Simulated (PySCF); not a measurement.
**SiH2: single-point calculation**

- system: SiH2
- method: RKS PBE0-D4/def2-TZVPP, density fitting (PySCF 2.14.0)

The geometry comes from this level: PBE0-D4/def2-TZVP.

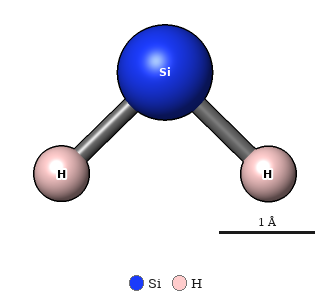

The structure as given in the input (ball-and-stick view, seen on its broad side).

Key numbers

- outcome: converged
- total energy: −7904.5587 eV
- dispersion energy: −0.0184 eV
- hardware: 4 threads of Arm Neoverse N1, 23 GiB of memory available, shared host
- wall time: 1.8 s (CPU time 3.7 s)
- peak memory: 0.28 GiB

The input
```python
import json, numpy as np
from pyscf import gto, scf, dft, mp, cc
EV, BOHR = 27.211386245988, 0.529177210903
mol = gto.M(atom="""
Si -0.062021 0.821962 -1.586995
H 0.064641 -0.212278 -2.701143
H 1.311877 1.394783 -1.920606
""", basis="def2-tzvpp", charge=0, spin=0, max_memory=8670, verbose=0)
def mean_field(mol, dm=None):
    mf = dft.RKS(mol, xc="pbe0").density_fit()
    mf.conv_tol = 1e-9; mf.grids.level = 4
    mf.kernel(dm0=dm)
    if not mf.converged: mf = mf.newton().run(mf.mo_coeff, mf.mo_occ)
    assert mf.converged
    return mf
def d4(mol):
    from pyscf.dispersion.dftd4 import DFTD4Dispersion
    real = gto.M(atom=[(mol.atom_pure_symbol(i), mol.atom_coord(i)) for i in range(3)], unit='B', charge=mol.charge, spin=None, basis='def2-svp', verbose=0)
    r = DFTD4Dispersion(real, xc="pbe0", atm=True).get_dispersion(grad=True); return r["energy"], r["gradient"]
def energy_and_gradient(mol, dm=None):
    mf = mean_field(mol, dm); e, g = d4(mol)
    return mf, (mf.e_tot + e) * EV, (mf.nuc_grad_method().kernel()[:3] + g) * EV / BOHR
out = {}
mf = mean_field(mol); e = d4(mol)[0]
out.update(energy=(mf.e_tot + e) * EV, converged=True, dispersion=e * EV)
out['s2'] = mf.spin_square()[0]; out['nelec'] = mol.nelec
print(f"Total energy {out['energy']:.6f} eV, <S^2> {out['s2']:.4f}")
json.dump(out, open("out.json", "w"), default=float)
```

Run as:
```bash
OMP_NUM_THREADS=4 python run.py
```

Log
```
Total energy -7904.558655 eV, <S^2> 0.0000
```
